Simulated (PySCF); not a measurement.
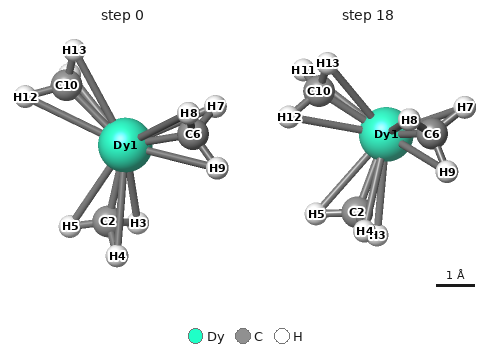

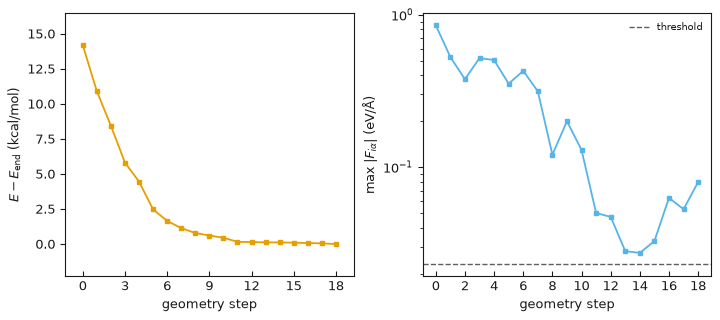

First and last geometry of a relaxation of C3H9Dy (charge +1), with the history of the run. The picture is a ball-and-stick view, seen at a tilt.

The start is a saddle point found before, displaced along its imaginary mode.

All numbers below come from RKS PBE0, Dy lcecp-2-SVP with ECP54, C def2-SVP, H def2-SVP; non-relativistic Hamiltonian with scalar-relativistic core potentials; density fitting (PySCF 2.14.0).

Input
```
mol = gto.M(atom='''
Dy    -0.00000    -0.00000    -0.03178
C      2.20500    -0.03754     0.13035
H      2.47176     0.34754    -0.91996
H      2.71060     0.69137     0.84094
H      2.67193    -1.03907     0.25000
C     -1.06999     1.92835     0.13035
H     -1.53686     1.96684    -0.91996
H     -1.95404     2.00177     0.84094
H     -0.43611     2.83349     0.25000
C     -1.13501    -1.89082     0.13035
H     -0.93490    -2.31438    -0.91996
H     -0.75656    -2.69313     0.84094
H     -2.23582    -1.79443     0.25000''',
    basis={'Dy': 'lcecp-2-SVP', 'C': 'def2-SVP', 'H': 'def2-SVP'},
    ecp={'Dy': 'lcecp-2-SVP'},
    charge=1, spin=0)
mf = dft.RKS(mol, xc='PBE0')
mf.grids.atom_grid = (50, 194)  # f atoms: at least (60, 302), unpruned
mf = mf.density_fit()  # Dy AutoAux, C def2-universal-JKFIT, H def2-universal-JKFIT
mf.conv_tol = 1e-08; mf.max_cycle = 55
mf.kernel(dm0)
# quasi-Newton relaxation in Cartesian coordinates to a largest gradient under 0.00045 Eh/bohr, steps kept in the point group
```

Run as
```bash
OMP_NUM_THREADS=2 python run.py
```

**What do the curves and the structures tell?**

The run was cut off at its time limit before the relaxation converged, so the last structure is only a point on the way. The energy falls by 14.2 kcal/mol in 18 geometry steps. The largest force component goes from 0.85 to 0.08 eV/Å. Dy1 moves most after the best rigid fit: 0.91 Å. By element the largest moves are Dy 0.91 Å, H 0.74 Å, C 0.26 Å. Among the contacts that change: Dy1–H12 2.930 → 2.778 Å, Dy1–H11 2.649 → 2.776 Å, Dy1–H13 2.881 → 2.801 Å, C10–H11 1.150 → 1.109 Å. Bond angles that change, for instance: C2–Dy1–C6 119.5° → 102.1°, Dy1–C10–H11 99.1° → 110.3°, H3–Dy1–H7 109.4° → 119.1°.

The PySCF run behind this (13 atoms in its input) was stopped at its time limit after 4.8 min of wall time on 2 threads of Arm Neoverse V1. The host was shared, so the time is rough.
